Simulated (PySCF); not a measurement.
Geometry relaxation of AlSi₂H₇O₃

System: AlSi₂H₇O₃, SMILES [OH][Al]([OH])[O][SiH2][SiH3].
Method: PBE0-D3(BJ)/def2-SVP geometry optimisation, gas phase (PySCF 2.14.0).

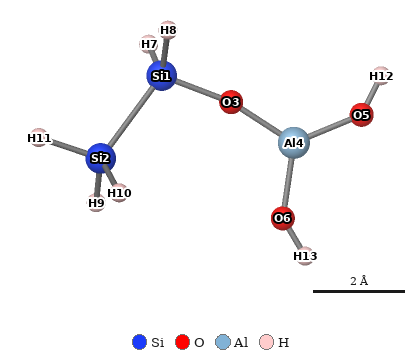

*The starting structure (ball-and-stick view, seen at a tilt; atoms are numbered from 1 in the order of the input). Sticks mark near contacts.*

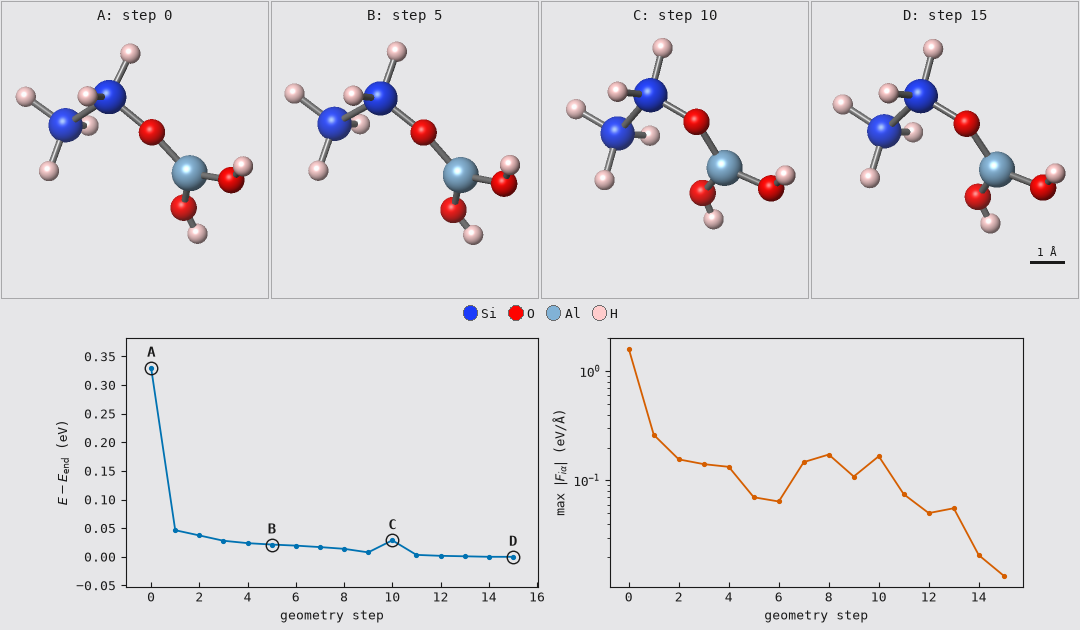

*Frames of the relaxation (ball-and-stick view, seen at a tilt) above the curves, on which the letters mark them (steps are counted from 0).*

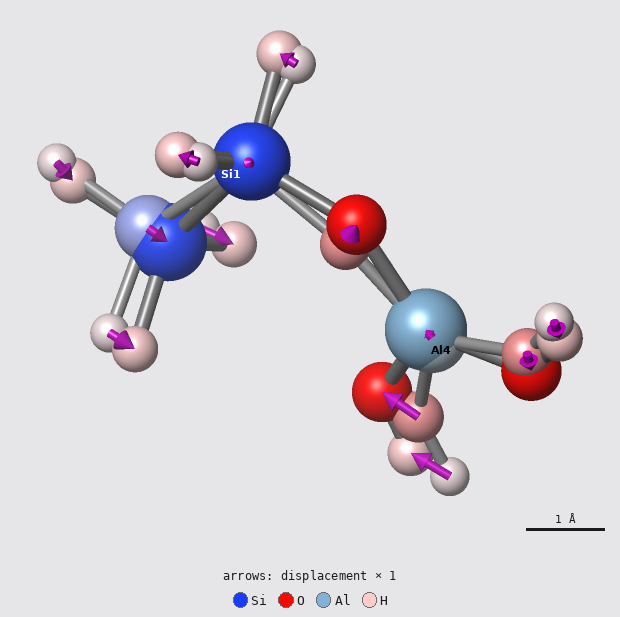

*Start (faint) and end (solid) with the displacements as pink arrows, at true length (ball-and-stick view, seen at a tilt). The two geometries are laid on each other by the best rigid fit.*

The energy falls by 0.330 eV in 15 geometry steps. The largest force component goes from 1.6 to 0.013 eV/Å. H13 moves most after the best rigid fit: 0.59 Å. Largest moves by element: H 0.59 Å, O 0.57 Å, Si 0.31 Å, Al 0.13 Å. Among the contacts that change: Al4–O5 1.632 → 1.690 Å, Si1–H7 1.455 → 1.497 Å, O3–Al4 1.655 → 1.697 Å, Si2–H11 1.463 → 1.500 Å. Among the angles that change: Si1–O3–Al4 167.9° → 138.9°, Al4–O6–H13 140.8° → 126.7°, Al4–O5–H12 139.0° → 125.2°. (Atoms are counted from 1 in the order of the input.)

The input and output of the run follow.

## The input
```
{"job": {"xc": "PBE0", "basis": "def2-SVP", "d3": "d3bj", "grid": 2, "kind": "geom", "shake": 0.01}, "charge": 0, "multiplicity": 1}
Si     0.971968    -1.322380    -0.086268
Si    -0.592866    -1.579256    -1.780379
O      0.623394     0.111041     0.661006
Al     0.010980     1.558933     1.178809
O      0.688024     2.501791     2.325698
O     -1.452961     1.992598     0.463560
H      0.923261    -2.307940     0.982612
H      2.372678    -1.167279    -0.520169
H     -1.976887    -1.720896    -1.301716
H     -0.613517    -0.492125    -2.758807
H     -0.296376    -2.800781    -2.528888
H      1.468402     2.512012     2.892028
H     -2.115891     2.696909     0.479917
```

The first line tells a small driver script what to run in PySCF; the rest is the geometry in Å.

Launched with:
```bash
OMP_NUM_THREADS=1 python <driver script> task.json out
```

## What the program printed
```
step   0  E = -1050.45132533  max force = 0.031143
step   1  E = -1050.46175334  max force = 0.005083
step   2  E = -1050.46208961  max force = 0.003031
step   3  E = -1050.46243074  max force = 0.002741
step   4  E = -1050.46258499  max force = 0.002588
step   5  E = -1050.46267428  max force = 0.001364
step   6  E = -1050.46274330  max force = 0.001246
step   7  E = -1050.46283750  max force = 0.002860
step   8  E = -1050.46294860  max force = 0.003355
step   9  E = -1050.46317655  max force = 0.002109
step  10  E = -1050.46240265  max force = 0.003237
step  11  E = -1050.46333771  max force = 0.001454
step  12  E = -1050.46339809  max force = 0.000976
step  13  E = -1050.46342803  max force = 0.001081
step  14  E = -1050.46346075  max force = 0.000403
step  15  E = -1050.46346286  max force = 0.000262
optimisation converged
```

## Trajectory as extended XYZ (Å, eV, eV/Å), 16 frames, from step=0 to step=15
```
13
Properties=species:S:1:pos:R:3:forces:R:3 step=0 energy=-28584.23651
Si    0.9720   -1.3224   -0.0863   -0.1122   1.3705   0.4098
Si   -0.5929   -1.5793   -1.7804   -0.0032  -0.3131   0.0185
O     0.6234    0.1110    0.6610    0.3545  -0.6022  -0.2184
Al    0.0110    1.5589    1.1788   -1.4304  -0.1080  -0.9437
O     0.6880    2.5018    2.3257    1.2307   1.1124   1.6015
O    -1.4530    1.9926    0.4636   -0.5411   0.4162  -0.1492
H     0.9233   -2.3079    0.9826   -0.0736  -0.9286   0.2910
H     2.3727   -1.1673   -0.5202    0.3755  -0.3232  -0.4534
H    -1.9769   -1.7209   -1.3017   -0.3630  -0.0181   0.3857
H    -0.6135   -0.4921   -2.7588    0.1897   0.5940  -0.2942
H    -0.2964   -2.8008   -2.5289    0.1630  -0.6217  -0.3773
H     1.4684    2.5120    2.8920   -0.4921  -0.0849  -0.4150
H    -2.1159    2.6969    0.4799    0.7023  -0.4932   0.1447
13
Properties=species:S:1:pos:R:3:forces:R:3 step=1 energy=-28584.52027
Si    0.9684   -1.2812   -0.0678   -0.0050   0.1967   0.0440
Si   -0.5586   -1.6601   -1.8055   -0.0084  -0.0539  -0.0012
O     0.6074    0.1511    0.6681    0.0533   0.0181   0.0262
Al   -0.0668    1.6156    1.1738    0.0724  -0.0970   0.0784
O     0.6472    2.5824    2.3559   -0.2614   0.1583  -0.1075
O    -1.5234    2.0723    0.4674    0.0138  -0.2274  -0.1738
H     0.8989   -2.3867    0.9357    0.0233  -0.0732   0.0020
H     2.3663   -1.2202   -0.6053   -0.0197  -0.0572  -0.0061
H    -1.9403   -1.7992   -1.2557   -0.0465   0.0358   0.0151
H    -0.5249   -0.5215   -2.7698   -0.0195   0.0675  -0.0285
H    -0.2407   -2.9102   -2.5592    0.0505  -0.0703  -0.0180
H     1.4459    2.5008    2.8660    0.2114  -0.1201   0.0663
H    -2.0694    2.8395    0.6035   -0.0644   0.2226   0.1030
13
Properties=species:S:1:pos:R:3:forces:R:3 step=2 energy=-28584.52942
Si    0.9694   -1.2743   -0.0640   -0.0412   0.0614   0.0031
Si   -0.5581   -1.6614   -1.8038   -0.0099  -0.0262  -0.0161
O     0.6089    0.1551    0.6752    0.0727  -0.0265   0.0297
Al   -0.0758    1.6143    1.1778    0.0328  -0.0564   0.0128
O     0.6391    2.5869    2.3536   -0.0515   0.1558   0.0574
O    -1.5288    2.0736    0.4608   -0.0954  -0.0505  -0.1132
H     0.9066   -2.3924    0.9302    0.0100  -0.0115  -0.0047
H     2.3638   -1.2261   -0.6089   -0.0001  -0.0125  -0.0010
H    -1.9429   -1.7969   -1.2537   -0.0032   0.0178  -0.0076
H    -0.5297   -0.5193   -2.7701   -0.0129   0.0029   0.0023
H    -0.2273   -2.9168   -2.5515    0.0172   0.0005   0.0151
H     1.4465    2.4865    2.8544    0.0236  -0.0877  -0.0414
H    -2.0618    2.8533    0.6073    0.0577   0.0328   0.0635
13
Properties=species:S:1:pos:R:3:forces:R:3 step=3 energy=-28584.53870
Si    0.9711   -1.2647   -0.0588   -0.0531  -0.1147  -0.0640
Si   -0.5600   -1.6601   -1.7987   -0.0009   0.0275  -0.0015
O     0.6198    0.1597    0.6891    0.0776  -0.0094   0.0684
Al   -0.0857    1.6116    1.1811   -0.0231  -0.0217  -0.0818
O     0.6187    2.6033    2.3494    0.0833   0.1071   0.1409
O    -1.5345    2.0660    0.4438   -0.1083   0.0495  -0.0340
H     0.9181   -2.3971    0.9232   -0.0117   0.0407  -0.0017
H     2.3612   -1.2333   -0.6140    0.0130   0.0363  -0.0008
H    -1.9486   -1.7881   -1.2527    0.0254  -0.0127  -0.0153
H    -0.5390   -0.5194   -2.7708    0.0054  -0.0438   0.0163
H    -0.2102   -2.9220   -2.5313   -0.0173   0.0391   0.0238
H     1.4357    2.4626    2.8302   -0.0717  -0.0304  -0.0672
H    -2.0367    2.8641    0.6169    0.0813  -0.0672   0.0167
13
Properties=species:S:1:pos:R:3:forces:R:3 step=4 energy=-28584.54290
Si    0.9744   -1.2619   -0.0552   -0.0339  -0.1331  -0.0693
Si   -0.5622   -1.6548   -1.7910    0.0022   0.0398   0.0088
O     0.6356    0.1615    0.7001    0.0649   0.0220   0.0819
Al   -0.0882    1.6104    1.1757   -0.0425  -0.0134  -0.0960
O     0.6013    2.6188    2.3434    0.0865   0.0391   0.1001
O    -1.5378    2.0518    0.4248   -0.0544   0.0617   0.0150
H     0.9233   -2.3964    0.9243   -0.0178   0.0380   0.0005
H     2.3628   -1.2354   -0.6157    0.0059   0.0382  -0.0039
H    -1.9519   -1.7771   -1.2479    0.0226  -0.0218  -0.0062
H    -0.5415   -0.5201   -2.7692    0.0145  -0.0377   0.0104
H    -0.2079   -2.9206   -2.5129   -0.0233   0.0268   0.0109
H     1.4209    2.4480    2.8113   -0.0677   0.0075  -0.0406
H    -2.0189    2.8586    0.6197    0.0431  -0.0672  -0.0117
13
Properties=species:S:1:pos:R:3:forces:R:3 step=5 energy=-28584.54533
Si    0.9809   -1.2650   -0.0514   -0.0142  -0.0614  -0.0369
Si   -0.5648   -1.6447   -1.7795   -0.0002   0.0219   0.0076
O     0.6573    0.1602    0.7110    0.0550   0.0314   0.0701
Al   -0.0845    1.6077    1.1648   -0.0463  -0.0059  -0.0620
O     0.5846    2.6338    2.3341    0.0334  -0.0195   0.0137
O    -1.5367    2.0284    0.4025    0.0097   0.0324   0.0327
H     0.9260   -2.3961    0.9299   -0.0122   0.0127   0.0007
H     2.3678   -1.2387   -0.6165   -0.0039   0.0172  -0.0057
H    -1.9530   -1.7605   -1.2341    0.0076  -0.0143   0.0044
H    -0.5381   -0.5155   -2.7615    0.0127  -0.0121   0.0004
H    -0.2210   -2.9133   -2.4986   -0.0139   0.0026  -0.0023
H     1.4023    2.4499    2.7995   -0.0229   0.0218  -0.0017
H    -2.0109    2.8364    0.6071   -0.0048  -0.0267  -0.0211
13
Properties=species:S:1:pos:R:3:forces:R:3 step=6 energy=-28584.54721
Si    0.9921   -1.2719   -0.0450   -0.0053   0.0288   0.0004
Si   -0.5686   -1.6286   -1.7620   -0.0044  -0.0066   0.0007
O     0.6872    0.1559    0.7250    0.0517   0.0203   0.0465
Al   -0.0768    1.6011    1.1503   -0.0455   0.0100  -0.0116
O     0.5653    2.6495    2.3187   -0.0209  -0.0596  -0.0641
O    -1.5304    1.9924    0.3729    0.0574  -0.0051   0.0310
H     0.9303   -2.3995    0.9380   -0.0019  -0.0140   0.0000
H     2.3762   -1.2473   -0.6175   -0.0095  -0.0079  -0.0056
H    -1.9530   -1.7338   -1.2074   -0.0071   0.0005   0.0106
H    -0.5316   -0.5017   -2.7442    0.0047   0.0128  -0.0065
H    -0.2482   -2.8992   -2.4859   -0.0002  -0.0170  -0.0096
H     1.3789    2.4692    2.7915    0.0209   0.0225   0.0281
H    -2.0115    2.7966    0.5730   -0.0399   0.0152  -0.0200
13
Properties=species:S:1:pos:R:3:forces:R:3 step=7 energy=-28584.54977
Si    1.0171   -1.2860   -0.0289    0.0011   0.1425   0.0451
Si   -0.5782   -1.5900   -1.7213   -0.0128  -0.0478  -0.0124
O     0.7522    0.1455    0.7570    0.0459  -0.0074   0.0043
Al   -0.0592    1.5819    1.1217   -0.0474   0.0499   0.0635
O     0.5254    2.6784    2.2802   -0.0719  -0.1106  -0.1471
O    -1.5102    1.9078    0.3084    0.1055  -0.0497   0.0244
H     0.9425   -2.4111    0.9534    0.0130  -0.0474  -0.0023
H     2.3935   -1.2719   -0.6197   -0.0131  -0.0411  -0.0049
H    -1.9534   -1.6685   -1.1425   -0.0231   0.0236   0.0149
H    -0.5209   -0.4625   -2.6993   -0.0089   0.0418  -0.0121
H    -0.3113   -2.8631   -2.4603    0.0193  -0.0373  -0.0145
H     1.3295    2.5215    2.7752    0.0697   0.0222   0.0600
H    -2.0173    2.7006    0.4835   -0.0774   0.0611  -0.0190
13
Properties=species:S:1:pos:R:3:forces:R:3 step=8 energy=-28584.55279
Si    1.0360   -1.2952   -0.0154   -0.0007   0.1725   0.0595
Si   -0.5892   -1.5559   -1.6870   -0.0172  -0.0580  -0.0174
O     0.8056    0.1372    0.7842    0.0386  -0.0391  -0.0283
Al   -0.0434    1.5635    1.1026   -0.0375   0.0741   0.0981
O     0.4992    2.6951    2.2472   -0.0822  -0.1046  -0.1485
O    -1.4872    1.8357    0.2587    0.1034  -0.0634   0.0131
H     0.9533   -2.4232    0.9624    0.0183  -0.0544  -0.0048
H     2.4044   -1.2967   -0.6238   -0.0110  -0.0497  -0.0048
H    -1.9554   -1.6096   -1.0853   -0.0251   0.0323   0.0111
H    -0.5171   -0.4240   -2.6587   -0.0164   0.0457  -0.0109
H    -0.3664   -2.8293   -2.4401    0.0284  -0.0376  -0.0100
H     1.2950    2.5703    2.7637    0.0772   0.0151   0.0587
H    -2.0248    2.6148    0.3989   -0.0757   0.0672  -0.0159
13
Properties=species:S:1:pos:R:3:forces:R:3 step=9 energy=-28584.55900
Si    1.0606   -1.3038    0.0037   -0.0085   0.1085   0.0440
Si   -0.6130   -1.4984   -1.6333   -0.0203  -0.0276  -0.0121
O     0.8901    0.1244    0.8289    0.0300  -0.0614  -0.0357
Al   -0.0144    1.5312    1.0836   -0.0148   0.0788   0.0838
O     0.4631    2.7153    2.1984   -0.0482  -0.0472  -0.0692
O    -1.4376    1.7179    0.1872    0.0451  -0.0502  -0.0099
H     0.9703   -2.4462    0.9658    0.0129  -0.0310  -0.0072
H     2.4127   -1.3410   -0.6375   -0.0028  -0.0310  -0.0060
H    -1.9639   -1.5113   -0.9946   -0.0126   0.0226  -0.0045
H    -0.5239   -0.3566   -2.5937   -0.0202   0.0196  -0.0031
H    -0.4513   -2.7714   -2.4055    0.0293  -0.0158   0.0062
H     1.2445    2.6539    2.7481    0.0403   0.0034   0.0220
H    -2.0274    2.4686    0.2564   -0.0303   0.0312  -0.0083
13
Properties=species:S:1:pos:R:3:forces:R:3 step=10 energy=-28584.53794
Si    1.1138   -1.3055    0.0586    0.0483  -0.1665  -0.0325
Si   -0.6759   -1.3148   -1.4753   -0.0930   0.0889  -0.0078
O     1.1152    0.0957    0.9536   -0.0678   0.0030  -0.0086
Al    0.0652    1.4266    1.0261    0.0649   0.1560   0.1051
O     0.3327    2.7517    2.0393    0.0246   0.0222   0.0564
O    -1.2728    1.3583   -0.0040   -0.0387   0.0793   0.0218
H     1.0037   -2.4859    0.9748   -0.0125   0.0115  -0.0054
H     2.4158   -1.4305   -0.6675    0.0079   0.0074  -0.0274
H    -1.9801   -1.2327   -0.7497    0.0155  -0.0878  -0.0594
H    -0.5482   -0.1567   -2.4144   -0.0048  -0.0731  -0.0245
H    -0.6579   -2.5801   -2.2809    0.0552  -0.0078   0.0240
H     1.0622    2.8428    2.6548   -0.0297  -0.0095  -0.0414
H    -1.9636    2.0138   -0.1082    0.0299  -0.0237  -0.0002
13
Properties=species:S:1:pos:R:3:forces:R:3 step=11 energy=-28584.56338
Si    1.0880   -1.3075    0.0297    0.0020  -0.0327  -0.0037
Si   -0.6469   -1.4090   -1.5582   -0.0364   0.0372   0.0004
O     1.0052    0.1077    0.8928    0.0103  -0.0224   0.0111
Al    0.0279    1.4817    1.0617    0.0042   0.0747   0.0413
O     0.4007    2.7403    2.1280    0.0127  -0.0020   0.0196
O    -1.3563    1.5406    0.0923   -0.0109  -0.0042  -0.0070
H     0.9889   -2.4729    0.9655   -0.0050   0.0024  -0.0074
H     2.4154   -1.3936   -0.6561    0.0017  -0.0011  -0.0161
H    -1.9773   -1.3747   -0.8777    0.0049  -0.0165  -0.0251
H    -0.5415   -0.2565   -2.5062   -0.0125  -0.0234  -0.0035
H    -0.5513   -2.6795   -2.3483    0.0266   0.0021   0.0160
H     1.1596    2.7587    2.7130   -0.0148   0.0006  -0.0218
H    -2.0025    2.2473    0.0708    0.0173  -0.0149  -0.0037
13
Properties=species:S:1:pos:R:3:forces:R:3 step=12 energy=-28584.56502
Si    1.0769   -1.3028    0.0241   -0.0211  -0.0265  -0.0227
Si   -0.6494   -1.4274   -1.5750    0.0030   0.0420   0.0199
O     0.9876    0.1107    0.8886    0.0209  -0.0220   0.0270
Al    0.0285    1.4953    1.0814   -0.0009   0.0091  -0.0269
O     0.4164    2.7443    2.1515    0.0377   0.0128   0.0502
O    -1.3570    1.5727    0.1157   -0.0404   0.0053  -0.0152
H     0.9835   -2.4740    0.9538   -0.0092   0.0191   0.0015
H     2.4043   -1.3864   -0.6627    0.0010   0.0130  -0.0094
H    -1.9884   -1.4155   -0.9114    0.0008  -0.0142  -0.0146
H    -0.5588   -0.2787   -2.5291   -0.0075  -0.0207   0.0004
H    -0.5160   -2.7006   -2.3555    0.0109   0.0064   0.0123
H     1.1798    2.7600    2.7309   -0.0239  -0.0005  -0.0254
H    -1.9973    2.2849    0.0950    0.0286  -0.0238   0.0029
13
Properties=species:S:1:pos:R:3:forces:R:3 step=13 energy=-28584.56584
Si    1.0760   -1.2970    0.0324   -0.0154  -0.0443  -0.0400
Si   -0.6662   -1.4017   -1.5538    0.0194   0.0457   0.0284
O     1.0221    0.1078    0.9158   -0.0002  -0.0116   0.0322
Al    0.0463    1.4858    1.0833    0.0125  -0.0178  -0.0493
O     0.4062    2.7557    2.1366    0.0355   0.0253   0.0556
O    -1.3244    1.5215    0.0943   -0.0416   0.0199  -0.0037
H     0.9812   -2.4791    0.9482   -0.0129   0.0243   0.0071
H     2.3918   -1.3929   -0.6753   -0.0001   0.0185  -0.0080
H    -2.0059   -1.3986   -0.8930   -0.0007  -0.0207  -0.0079
H    -0.5824   -0.2575   -2.5132   -0.0004  -0.0190  -0.0017
H    -0.5209   -2.6768   -2.3299    0.0009   0.0042   0.0054
H     1.1642    2.7955    2.7217   -0.0228  -0.0031  -0.0236
H    -1.9779    2.2198    0.0402    0.0259  -0.0213   0.0055
13
Properties=species:S:1:pos:R:3:forces:R:3 step=14 energy=-28584.56673
Si    1.0675   -1.2924    0.0319    0.0027  -0.0101  -0.0206
Si   -0.6700   -1.4037   -1.5550    0.0128   0.0076   0.0106
O     1.0187    0.1093    0.9206   -0.0126  -0.0053   0.0164
Al    0.0477    1.4911    1.0849    0.0113  -0.0091  -0.0207
O     0.4208    2.7559    2.1416   -0.0097   0.0133   0.0055
O    -1.3279    1.5298    0.1011    0.0084   0.0027   0.0139
H     0.9721   -2.4736    0.9474   -0.0053   0.0047   0.0036
H     2.3813   -1.3823   -0.6809   -0.0026   0.0025  -0.0041
H    -2.0160   -1.4220   -0.9081   -0.0021  -0.0062   0.0032
H    -0.5946   -0.2678   -2.5233    0.0009   0.0022  -0.0010
H    -0.4988   -2.6810   -2.3222   -0.0053  -0.0018  -0.0042
H     1.1843    2.7859    2.7193    0.0023  -0.0017  -0.0028
H    -1.9753    2.2333    0.0501   -0.0008   0.0011   0.0003
13
Properties=species:S:1:pos:R:3:forces:R:3 step=15 energy=-28584.56679
Si    1.0664   -1.2945    0.0314    0.0080   0.0023  -0.0068
Si   -0.6726   -1.3999   -1.5524   -0.0007  -0.0007  -0.0012
O     1.0219    0.1056    0.9234   -0.0098   0.0001   0.0134
Al    0.0530    1.4893    1.0843    0.0069  -0.0061  -0.0065
O     0.4217    2.7580    2.1385   -0.0061   0.0018  -0.0043
O    -1.3234    1.5246    0.1018    0.0027   0.0027   0.0046
H     0.9691   -2.4759    0.9462   -0.0008  -0.0002   0.0005
H     2.3784   -1.3839   -0.6846   -0.0011  -0.0027  -0.0017
H    -2.0181   -1.4214   -0.9045   -0.0004  -0.0020   0.0023
H    -0.5974   -0.2624   -2.5191   -0.0007   0.0027   0.0008
H    -0.5030   -2.6756   -2.3230   -0.0030   0.0002  -0.0028
H     1.1850    2.7910    2.7162    0.0066  -0.0001   0.0017
H    -1.9710    2.2277    0.0490   -0.0017   0.0019   0.0000
```

## Results in brief

| quantity | value |
| --- | --- |
| outcome | converged |
| total energy | −1050.463463 hartree |
| dipole moment | 1.90 D |
| point group | C1 |
| hardware | 1 CPU thread, shared host |
| wall time | 2.9 min |
| peak memory | 0.7 GiB |

Hardware used: one thread of Arm Neoverse V2. The machine was shared with other jobs.
